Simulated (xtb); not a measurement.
# C3H4NO (SMILES C=[C]NC=O) at GFN2-xTB

What is the energy change on altering one bond length of C3H4NO at GFN2-xTB? 

The calculation is run with xtb 6.7.1.

5 further runs of the same task are left out: 5 set aside as unsound or not needed.

## Step 1: The molecule

The species is C3H4NO (9 atoms), meant as a doublet with charge 0. As SMILES, `C=[C]NC=O`. Geometry: relaxed at GFN2-xTB. This is one conformer, not always the lowest.

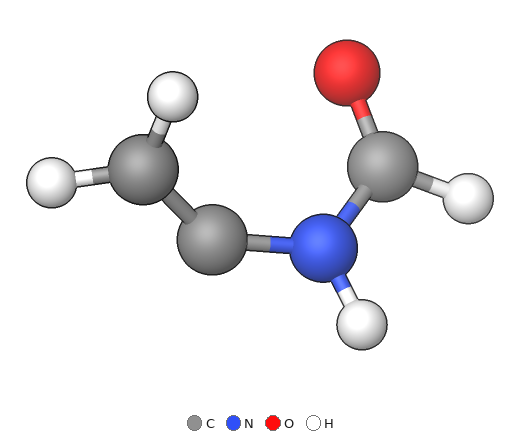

Viewed from a chosen angle; carbon grey, nitrogen blue, oxygen red, hydrogen white.

## Step 2: Energy and gradient at GFN2-xTB

The input, in.coord:

```
$coord angs
     0.2092700     1.2354800     1.2107600  C
    -0.2937900     0.0785900     0.9041000  C
    -0.1423900    -0.9011900    -0.0054600  N
    -0.1609900    -0.7147200    -1.3662000  C
    -0.1803500     0.3542000    -1.9219500  O
     1.1401900     1.6099000     0.7891200  H
    -0.2542500     1.8708000     1.9466700  H
    -0.1478800    -1.8519700     0.3435400  H
    -0.1697800    -1.6810900    -1.9005900  H
$end
```

Started as:

```sh
$ xtb in.coord --grad --uhf 1 --json --gfn 2 | tee run.log
```

What it wrote:

```text
* xtb version 6.7.1
[...]
          :  # basis functions                  24          :
[...]
          :  # electrons                        27          :
[...]
          :  Hamiltonian                  GFN2-xTB          :
[...]
          :  net charge                          0          :
          :  unpaired electrons                  1          :
[...]
   *** convergence criteria satisfied after 12 iterations ***
[...]
         ::                     SUMMARY                     ::
         :::::::::::::::::::::::::::::::::::::::::::::::::::::
         :: total energy             -15.327120102330 Eh    ::
         :: gradient norm              0.000621780422 Eh/a0 ::
         :: HOMO-LUMO gap              2.365637589983 eV    ::
         ::.................................................::
         :: SCC energy               -15.538657320341 Eh    ::
         :: -> isotropic ES            0.031450600268 Eh    ::
         :: -> anisotropic ES          0.002389670033 Eh    ::
         :: -> anisotropic XC          0.006146158899 Eh    ::
         :: -> dispersion             -0.004361015439 Eh    ::
         :: repulsion energy           0.211537218011 Eh    ::
         :: add. restraining           0.000000000000 Eh    ::
         :: total charge               0.000000000000 e     ::
         :::::::::::::::::::::::::::::::::::::::::::::::::::::
[...]
        14        1.0000           -0.3181888              -8.6584 (HOMO)
        15                         -0.2312532              -6.2927 (LUMO)
[...]
     #   Z          covCN         q      C6AA      α(0)
     1   6 C        2.833    -0.089    30.218     9.008
     2   6 C        1.906    -0.014    31.479     9.061
     3   7 N        2.683    -0.096    23.117     7.141
     4   6 C        2.703     0.241    22.966     7.844
     5   8 O        0.857    -0.374    21.172     6.169
     6   1 H        0.925     0.073     2.049     2.239
     7   1 H        0.926     0.067     2.121     2.278
     8   1 H        0.860     0.184     1.190     1.709
     9   1 H        0.923     0.007     2.933     2.678
[...]
     #   Z sym  total        # sym  WBO       # sym  WBO       # sym  WBO
 ---------------------------------------------------------------------------
     1   6 C    3.982 --     2 C    2.016     7 H    0.953     6 H    0.906
     2   6 C    3.491 --     1 C    2.016     3 N    1.250
     3   7 N    3.565 --     2 C    1.250     4 C    1.158     8 H    0.930
                             5 O    0.159
     4   6 C    3.949 --     5 O    1.752     3 N    1.158     9 H    0.924
     5   8 O    2.066 --     4 C    1.752     3 N    0.159
     6   1 H    0.989 --     1 C    0.906
     7   1 H    0.995 --     1 C    0.953
     8   1 H    0.966 --     3 N    0.930
     9   1 H    1.000 --     4 C    0.924
 ---------------------------------------------------------------------------
[...]
molecular dipole:
                 x           y           z       tot (Debye)
 q only:        0.125      -0.832       0.959
   full:        0.187      -1.141       0.969       3.835
molecular quadrupole (traceless):
[...]
          | TOTAL ENERGY              -15.327120102330 Eh   |
          | GRADIENT NORM               0.000621780422 Eh/α |
          | HOMO-LUMO GAP               2.365637589983 eV   |
           -------------------------------------------------
[...]
```

Standard error:

```text
normal termination of xtb
```

Wall time 0.038 s (1 thread of Intel Xeon Platinum 8488C (Sapphire Rapids), shared host).

## Step 3: The distorted shape, same level

The input, mol.xyz:

```xyz
9

C      0.06966900     1.17933200     1.27398900
C     -0.43339100     0.02244200     0.96732900
N     -0.28199100    -0.95733800     0.05776900
C     -0.30059100    -0.77086800    -1.30297100
O     -0.31995100     0.29805200    -1.85872100
H      1.14019000     1.60990000     0.78912000
H     -0.39385100     1.81465200     2.00989900
H     -0.28748100    -1.90811800     0.40676900
H     -0.30938100    -1.73723800    -1.83736100
```

Started as:

```sh
$ xtb mol.xyz --grad -c 0 -u 1 | tee out.txt
```

What it wrote:

```text
* xtb version 6.7.1
[...]
          :  # basis functions                  24          :
[...]
          :  # electrons                        27          :
[...]
          :  Hamiltonian                  GFN2-xTB          :
[...]
          :  net charge                          0          :
          :  unpaired electrons                  1          :
[...]
   *** convergence criteria satisfied after 12 iterations ***
[...]
         ::                     SUMMARY                     ::
         :::::::::::::::::::::::::::::::::::::::::::::::::::::
         :: total energy             -15.317132003235 Eh    ::
         :: gradient norm              0.069006253640 Eh/a0 ::
         :: HOMO-LUMO gap              2.429128820065 eV    ::
         ::.................................................::
         :: SCC energy               -15.516374268780 Eh    ::
         :: -> isotropic ES            0.031010417410 Eh    ::
         :: -> anisotropic ES          0.002727288851 Eh    ::
         :: -> anisotropic XC          0.007024437935 Eh    ::
         :: -> dispersion             -0.004368684671 Eh    ::
         :: repulsion energy           0.199242265545 Eh    ::
         :: add. restraining           0.000000000000 Eh    ::
         :: total charge              -0.000000000000 e     ::
         :::::::::::::::::::::::::::::::::::::::::::::::::::::
[...]
        14        1.0000           -0.3215752              -8.7505 (HOMO)
        15                         -0.2323063              -6.3214 (LUMO)
[...]
     #   Z          covCN         q      C6AA      α(0)
     1   6 C        2.749    -0.075    29.845     8.945
     2   6 C        1.906    -0.013    31.453     9.057
     3   7 N        2.683    -0.095    23.100     7.138
     4   6 C        2.703     0.242    22.944     7.840
     5   8 O        0.857    -0.371    21.115     6.161
     6   1 H        0.840     0.049     2.355     2.406
     7   1 H        0.926     0.070     2.089     2.260
     8   1 H        0.860     0.184     1.189     1.708
     9   1 H        0.923     0.009     2.912     2.669
[...]
     #   Z sym  total        # sym  WBO       # sym  WBO       # sym  WBO
 ---------------------------------------------------------------------------
     1   6 C    3.974 --     2 C    2.043     7 H    0.957     6 H    0.868
     2   6 C    3.518 --     1 C    2.043     3 N    1.245
     3   7 N    3.565 --     2 C    1.245     4 C    1.160     8 H    0.930
                             5 O    0.159
     4   6 C    3.950 --     5 O    1.756     3 N    1.160     9 H    0.924
     5   8 O    2.069 --     4 C    1.756     3 N    0.159
     6   1 H    0.984 --     1 C    0.868
     7   1 H    0.995 --     1 C    0.957
     8   1 H    0.966 --     3 N    0.930
     9   1 H    1.000 --     4 C    0.924
 ---------------------------------------------------------------------------
[...]
molecular dipole:
                 x           y           z       tot (Debye)
 q only:        0.087      -0.863       0.943
   full:        0.149      -1.170       0.952       3.852
molecular quadrupole (traceless):
[...]
          | TOTAL ENERGY              -15.317132003235 Eh   |
          | GRADIENT NORM               0.069006253640 Eh/α |
          | HOMO-LUMO GAP               2.429128820065 eV   |
           -------------------------------------------------
[...]
```

Standard error:

```text
normal termination of xtb
```

Wall time 0.039 s (1 thread of Intel Xeon Platinum 8488C (Sapphire Rapids), shared host).

## Step 4: Results

Level: GFN2-xTB.

| quantity | value |
| --- | --- |
| first shape: total energy | -15.32712 Eh |
| first shape: dipole moment | 3.83 D |
| first shape: HOMO energy (partly filled) | -8.66 eV |
| first shape: LUMO energy | -6.29 eV |
| first shape: dispersion energy | -11.45 kJ/mol |
| first shape: largest force on an atom | 0.020 eV/Å |
| first shape: mean polarisability (D4 model) | 48.1 bohr³ |
| distorted shape: total energy | -15.31713 Eh |
| distorted shape: dipole moment | 3.85 D |
| distorted shape: HOMO energy (partly filled) | -8.75 eV |
| distorted shape: LUMO energy | -6.32 eV |
| distorted shape: dispersion energy | -11.47 kJ/mol |
| distorted shape: largest force on an atom | 2.781 eV/Å |
| distorted shape: mean polarisability (D4 model) | 48.2 bohr³ |
| energy change with the C1–H6 bond stretched from 1.088 to 1.252 Å | 0.272 eV |

What this shows: With the C1–H6 bond stretched from 1.088 to 1.252 Å the energy rises by 0.27 eV (6.3 kcal/mol). Mulliken charges (first shape) run from -0.37 on O5 to +0.24 on C4. Mulliken charges (distorted shape) run from -0.37 on O5 to +0.24 on C4.
